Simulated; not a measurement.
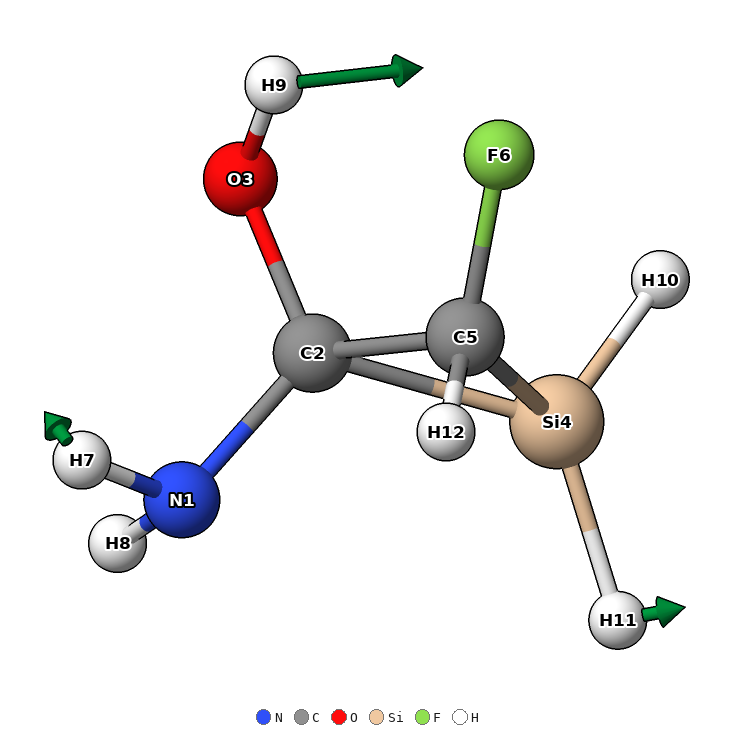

The arrows show one normal mode. Harmonic vibrations computed with RKS PBE0-D4/def2-TZVP at a stationary point of the same level.

At what wavenumber does it lie?

Answer. 217 cm⁻¹; it is mode 2 of 30 counted from the lowest.

Timing: the PBE0-D4/def2-TZVP vibrational analysis behind this (12 atoms in its input) took 2.9 min of wall time on 4 threads of Arm Neoverse V2. The host was shared with other jobs. The program was a development build.
